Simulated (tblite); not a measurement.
# Geometry relaxation of C2HCl2Si

The run: geometry relaxation of C2HCl2Si, multiplicity 2, SMILES C#C[Si](Cl)Cl. Method and program: IPEA1-xTB, R-SCC, GBSA solvent cs2 (tblite 0.8.0).

The geometry comes from this level: PBE0-D4/def2-TZVP.

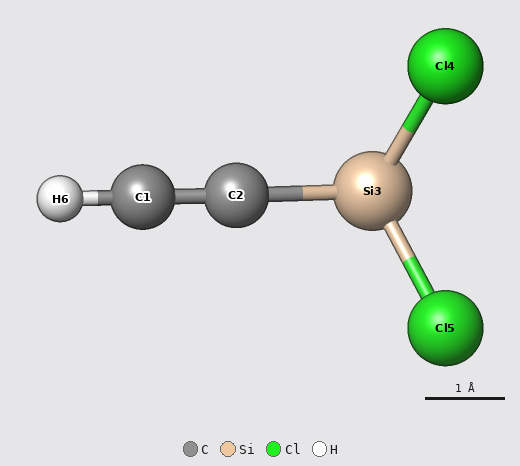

Figure 1. The input geometry (ball-and-stick view, seen on its broad side; atoms are numbered from 1 in the order of the input).

## Input (job.py)
```python
import json
import numpy as np
from tblite.interface import Calculator
from rdkit import Chem
from scipy.optimize import minimize

mol = Chem.MolFromMolFile("molecule.sdf", removeHs=False, sanitize=False)
symbols = [a.GetSymbol() for a in mol.GetAtoms()]
numbers = np.array([a.GetAtomicNum() for a in mol.GetAtoms()])
positions = mol.GetConformer().GetPositions() / 0.529177210903

xtb = Calculator("IPEA1-xTB", numbers, positions, charge=0, uhf=1)
xtb.set("verbosity", 0)
xtb.add("gbsa-solvation", "cs2")
last, frames, energies, grads = [None], [], [], []

def fun(x):
    xtb.update(x.reshape(-1, 3))
    last[0] = xtb.singlepoint(last[0])
    return float(last[0].get('energy')), last[0].get('gradient').ravel()

def show(x):
    e, g = fun(x)
    frames.append(x.reshape(-1, 3).tolist())
    energies.append(e)
    grads.append(g.reshape(-1, 3).tolist())
    print(f"{len(energies) - 1:4d} {e:16.9f} {np.abs(g).max():12.3e} {np.linalg.norm(g):12.3e}")

print("step      energy/Eh       max grad     grad norm")
show(positions.ravel())
opt = minimize(fun, positions.ravel(), jac=True, method="L-BFGS-B", callback=show, options={"gtol": 0.0003, "maxiter": 500})
print("converged:", opt.success, "-", opt.message)
fun(opt.x)
sp = last[0]
final = opt.x.reshape(-1, 3)
print("final geometry (angstrom)")
for s, p in zip(symbols, final * 0.529177210903):
    print(f"{s:<2} {p[0]:12.6f} {p[1]:12.6f} {p[2]:12.6f}")
print(f"total energy: {sp.get('energy') * 27.211386:.8f} eV")
eps = np.atleast_2d(sp.get("orbital-energies")) * 27.211386
occ = np.atleast_2d(sp.get("orbital-occupations"))
filled = occ.sum(axis=0) if eps.shape[0] == 1 else occ[0]
homo = np.nonzero(filled > 0.5)[0].max()
print("  MO   occupation   energy/eV")
for i in range(max(0, homo - 4), min(eps.shape[1], homo + 5)):
    print(f"{i + 1:4d} {filled[i]:10.4f} {eps[0, i]:12.4f}")
mu = sp.get("dipole") * 2.541746
print(f"Dipole moment: {np.linalg.norm(mu):.4f} D, components " + " ".join(f"{c:.4f}" for c in mu))
q = sp.get("charges")
print("Charges:", " ".join(f"{s}{i + 1}={c:+.4f}" for i, (s, c) in enumerate(zip(symbols, q))))
out = {k: np.asarray(sp.get(k)).tolist() for k in ("energy", "gradient", "charges", "dipole", "orbital-energies", "orbital-occupations")}
out.update(symbols=symbols, positions=(positions * 0.529177210903).tolist(), final=final.tolist(), frames=frames, step_energies=energies, grads=grads, success=bool(opt.success))
json.dump(out, open("results.json", "w"))
```

## File molecule.sdf
```

     RDKit          3D

  6  5  0  0  0  0  0  0  0  0999 V2000
    1.3245    0.4835    1.1115 C   0  0  0  0  0  2  0  0  0  0  0  0
    0.5215    0.0954    0.2972 C   0  0  0  0  0  2  0  0  0  0  0  0
   -0.5044   -0.5838   -1.0218 Si  0  0  0  0  0  3  0  0  0  0  0  0
   -1.9140   -1.8306   -0.2261 Cl  0  0  0  0  0  0  0  0  0  0  0  0
   -1.4060    0.9370   -2.0463 Cl  0  0  0  0  0  0  0  0  0  0  0  0
    2.0204    0.8345    1.8394 H   0  0  0  0  0  0  0  0  0  0  0  0
  2  1  1  0
  3  2  1  0
  4  3  1  0
  5  3  1  0
  6  1  1  0
M  RAD  3   1   3   2   3   3   2
M  END
$$$$
```

Hardware: 1 thread of Arm Neoverse V2, 128 GiB of memory available, shared host.

Command:
```bash
python job.py
```

## What the program printed
```
step      energy/Eh       max grad     grad norm
   0    -15.999691744    3.274e-02    6.141e-02
   1    -16.001431687    3.565e-02    7.554e-02
   2    -16.002954730    1.844e-02    3.780e-02
   3    -16.003633805    5.838e-03    1.028e-02
   4    -16.003701409    3.935e-03    6.708e-03
   5    -16.003772297    1.089e-03    2.006e-03
   6    -16.003778209    4.721e-04    1.080e-03
   7    -16.003781797    7.165e-04    1.089e-03
   8    -16.003787810    5.669e-04    9.148e-04
   9    -16.003791815    3.179e-04    7.067e-04
  10    -16.003794993    2.212e-04    4.942e-04
converged: True - CONVERGENCE: NORM OF PROJECTED GRADIENT <= PGTOL
final geometry (angstrom)
C      1.322483     0.488130     1.118219
C      0.514750     0.096877     0.298649
Si    -0.539341    -0.572403    -1.013911
Cl    -1.888760    -1.798227    -0.254925
Cl    -1.392962     0.893774    -2.024475
H      2.025830     0.827849     1.830344
total energy: -435.48544303 eV
  MO   occupation   energy/eV
  10     2.0000     -13.3655
  11     2.0000     -13.2687
  12     2.0000     -12.5661
  13     2.0000     -12.4462
  14     1.0000      -8.8341
  15     0.0000      -5.9051
  16     0.0000      -5.7787
  17     0.0000      -4.6536
  18     0.0000      -3.6202
Dipole moment: 2.4567 D, components 2.3533 0.0306 0.7048
Charges: C1=-0.0390 C2=-0.0732 Si3=+0.2169 Cl4=-0.0980 Cl5=-0.0980 H6=+0.0912
```

## Trajectory as extended XYZ (Å, eV, eV/Å), 11 frames, from step=0 to step=10
```
6
Properties=species:S:1:pos:R:3:forces:R:3 step=0 energy=-435.37379
C     1.3245    0.4835    1.1115    0.9191   0.4847   0.9942
C     0.5215    0.0954    0.2972   -0.5447  -0.2854  -0.5872
Si   -0.5044   -0.5838   -1.0218   -1.6836   0.1547  -0.2336
Cl   -1.9140   -1.8306   -0.2261    0.9772   0.8685  -0.5599
Cl   -1.4060    0.9370   -2.0463    0.6249  -1.0631   0.7115
H     2.0204    0.8345    1.8394   -0.2929  -0.1595  -0.3250
6
Properties=species:S:1:pos:R:3:forces:R:3 step=1 energy=-435.42114
C     1.3350    0.4890    1.1229   -1.8334  -0.8694  -1.8331
C     0.5153    0.0921    0.2905    1.4213   0.6711   1.4174
Si   -0.5237   -0.5820   -1.0245   -1.0093   0.1490  -0.0556
Cl   -1.9028   -1.8207   -0.2325    0.6204   0.5709  -0.3859
Cl   -1.3988    0.9248   -2.0381    0.3883  -0.7094   0.4576
H     2.0170    0.8327    1.8357    0.4126   0.1878   0.3996
6
Properties=species:S:1:pos:R:3:forces:R:3 step=2 energy=-435.46258
C     1.3315    0.4876    1.1197   -0.9482  -0.4366  -0.9280
C     0.5187    0.0936    0.2937    0.5780   0.2450   0.5346
Si   -0.5348   -0.5808   -1.0257   -0.4993   0.1842   0.1394
Cl   -1.8962   -1.8147   -0.2364    0.3948   0.3799  -0.2590
Cl   -1.3946    0.9175   -2.0333    0.2419  -0.4696   0.3012
H     2.0175    0.8328    1.8359    0.2328   0.0972   0.2118
6
Properties=species:S:1:pos:R:3:forces:R:3 step=3 energy=-435.48106
C     1.3271    0.4860    1.1160   -0.0856  -0.0155  -0.0470
C     0.5210    0.0942    0.2952   -0.1718  -0.1206  -0.2298
Si   -0.5498   -0.5776   -1.0251    0.2156   0.1588   0.3002
Cl   -1.8862   -1.8054   -0.2426    0.0199   0.0524  -0.0447
Cl   -1.3884    0.9061   -2.0258    0.0015  -0.0639   0.0335
H     2.0182    0.8328    1.8362    0.0204  -0.0113  -0.0122
6
Properties=species:S:1:pos:R:3:forces:R:3 step=4 energy=-435.48290
C     1.3258    0.4855    1.1150   -0.0336   0.0094   0.0053
C     0.5200    0.0934    0.2936   -0.0869  -0.0644  -0.1207
Si   -0.5481   -0.5762   -1.0225    0.1368   0.1083   0.2024
Cl   -1.8859   -1.8049   -0.2430    0.0223   0.0529  -0.0435
Cl   -1.3883    0.9054   -2.0255    0.0036  -0.0632   0.0344
H     2.0185    0.8328    1.8362   -0.0423  -0.0430  -0.0780
6
Properties=species:S:1:pos:R:3:forces:R:3 step=5 energy=-435.48483
C     1.3231    0.4852    1.1137   -0.0060   0.0168   0.0241
C     0.5188    0.0921    0.2914    0.0203   0.0218   0.0403
Si   -0.5448   -0.5726   -1.0160    0.0180  -0.0051  -0.0015
Cl   -1.8845   -1.8024   -0.2449   -0.0009   0.0262  -0.0216
Cl   -1.3878    0.9025   -2.0238   -0.0089  -0.0274   0.0148
H     2.0171    0.8313    1.8335   -0.0224  -0.0323  -0.0560
6
Properties=species:S:1:pos:R:3:forces:R:3 step=6 energy=-435.48499
C     1.3226    0.4855    1.1141   -0.0053   0.0123   0.0175
C     0.5189    0.0924    0.2919   -0.0148   0.0069   0.0078
Si   -0.5438   -0.5723   -1.0153    0.0119  -0.0120  -0.0143
Cl   -1.8844   -1.8015   -0.2457   -0.0057   0.0177  -0.0163
Cl   -1.3880    0.9015   -2.0233   -0.0103  -0.0187   0.0087
H     2.0167    0.8304    1.8321    0.0243  -0.0062  -0.0033
6
Properties=species:S:1:pos:R:3:forces:R:3 step=7 energy=-435.48509
C     1.3220    0.4860    1.1147   -0.0099   0.0047   0.0046
C     0.5185    0.0927    0.2924   -0.0168   0.0053   0.0048
Si   -0.5429   -0.5725   -1.0153    0.0137  -0.0116  -0.0136
Cl   -1.8845   -1.8005   -0.2465   -0.0115   0.0070  -0.0114
Cl   -1.3884    0.9004   -2.0227   -0.0123  -0.0091   0.0003
H     2.0173    0.8299    1.8314    0.0368   0.0037   0.0153
6
Properties=species:S:1:pos:R:3:forces:R:3 step=8 energy=-435.48525
C     1.3208    0.4871    1.1160    0.0076   0.0009   0.0036
C     0.5174    0.0937    0.2939   -0.0183   0.0003  -0.0033
Si   -0.5406   -0.5732   -1.0157    0.0004  -0.0029  -0.0040
Cl   -1.8854   -1.7986   -0.2487   -0.0108  -0.0060  -0.0078
Cl   -1.3898    0.8982   -2.0219   -0.0080  -0.0012  -0.0100
H     2.0196    0.8288    1.8303    0.0291   0.0090   0.0214
6
Properties=species:S:1:pos:R:3:forces:R:3 step=9 energy=-435.48536
C     1.3212    0.4877    1.1171   -0.0043  -0.0076  -0.0124
C     0.5162    0.0950    0.2957    0.0049   0.0091   0.0163
Si   -0.5399   -0.5731   -1.0152   -0.0002   0.0030   0.0026
Cl   -1.8867   -1.7980   -0.2513   -0.0094  -0.0118  -0.0033
Cl   -1.3911    0.8962   -2.0226   -0.0040   0.0034  -0.0125
H     2.0223    0.8283    1.8302    0.0131   0.0040   0.0094
6
Properties=species:S:1:pos:R:3:forces:R:3 step=10 energy=-435.48545
C     1.3225    0.4881    1.1182    0.0047  -0.0021  -0.0014
C     0.5148    0.0969    0.2987    0.0014   0.0043   0.0078
Si   -0.5393   -0.5724   -1.0139   -0.0095   0.0074   0.0114
Cl   -1.8888   -1.7982   -0.2549    0.0040  -0.0057  -0.0028
Cl   -1.3930    0.8938   -2.0245    0.0056   0.0005  -0.0066
H     2.0258    0.8278    1.8303   -0.0063  -0.0043  -0.0084
```

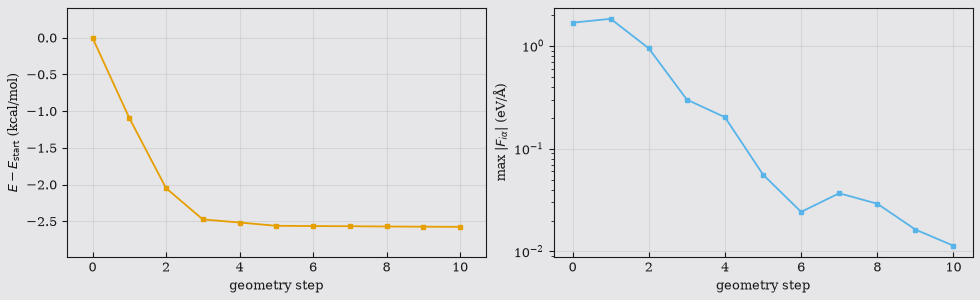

Figure 2. Progress of the relaxation, step by step (steps are counted from 0).

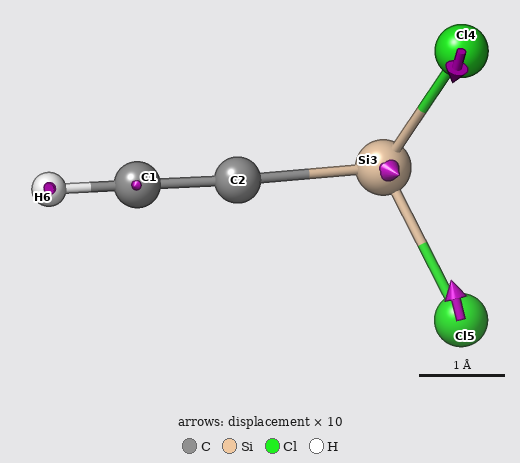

Figure 3. The starting structure with the displacements as pink arrows, magnified 10 times (ball-and-stick view, seen at a tilt). The two geometries are laid on each other by the best rigid fit. The largest moves after the best rigid fit, 0.050 Å, are those of Cl4 and Cl5. By element the largest moves are Cl 0.050 Å, Si 0.038 Å, H 0.013 Å, C 0.008 Å. Among the contacts that change: Si3–Cl4 2.043 → 1.975 Å, C1–H6 1.066 → 1.057 Å, C2–Si3 1.804 → 1.812 Å, C1–C2 1.208 → 1.215 Å. Over 10 geometry steps the energy falls by 2.57 kcal/mol. Largest force component: 1.7 eV/Å at the start, 0.011 eV/Å at the end. (Atoms are counted from 1 in the order of the input.)

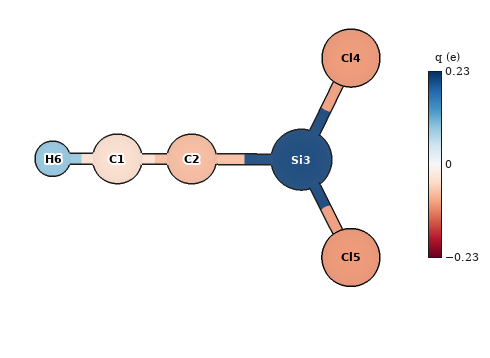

Figure 4. Mulliken charges, as the colour of each atom (ball-and-stick view, seen on its broad side; atoms are numbered from 1 in the order of the input). By element: C −0.07 to −0.04, Si +0.22, Cl −0.10 and H +0.09 e.

## Summary

```tsv
quantity	value
outcome	converged
total energy	−16.003795 hartree
basis functions	39
largest force	0.017 eV/Å
dipole moment	2.46 D
wall time	0.75 s
peak memory	0.12 GiB
```
